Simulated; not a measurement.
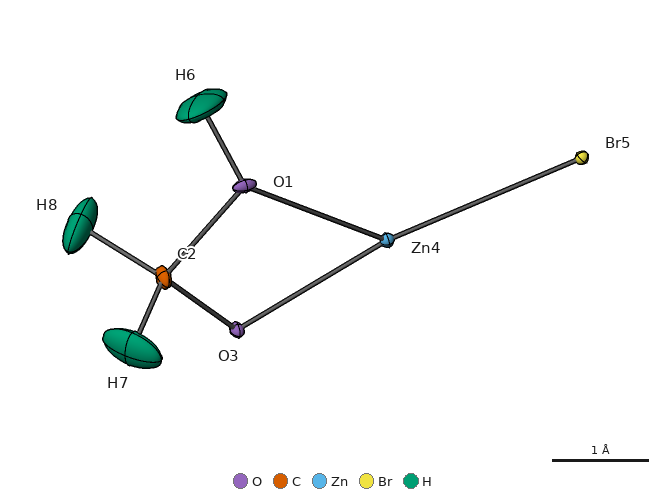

Displacement ellipsoids at the 50 % level, from the internal vibrations of the free molecule (harmonic, no overall translation or rotation; no half-axis is drawn under 0.075 Å). Vibrations computed with RKS PBE0-D4/def2-TZVP. Temperature: 100 K.

Question. Which atom moves most?

Answer. H6, with U_eq = 0.0365 Å².

Question. Does H6 move more along its bond or across it?

Answer. Across it: the root-mean-square amplitude is 0.080 Å along the bond and up to 0.274 Å across, since bending and torsion are softer than stretching.

List U_eq and the three principal root-mean-square amplitudes for each kind of atom.

| atom | U_eq (Å²) | rms amplitudes (Å) |
| --- | --- | --- |
| O1 | 0.0037 | 0.038, 0.048, 0.086 |
| C2 | 0.0050 | 0.044, 0.064, 0.094 |
| O3 | 0.0029 | 0.042, 0.049, 0.067 |
| Zn4 | 0.0020 | 0.022, 0.050, 0.055 |
| Br5 | 0.00061 | 0.020, 0.022, 0.031 |
| H6 | 0.0365 | 0.077, 0.168, 0.274 |
| H7 | 0.0272 | 0.090, 0.138, 0.234 |
| H8 | 0.0267 | 0.090, 0.133, 0.233 |

Time and hardware: a run of the PBE0-D4/def2-TZVP vibrational analysis behind this (8 atoms in its input) took 3.6 min on 4 threads of Arm Neoverse V1. Command: `dft run in.yaml --threads 4 --pin off --events-out ev --progress --plain --max-ram 10444MiB`. The host was shared, so the time is rough. The program was a development build.
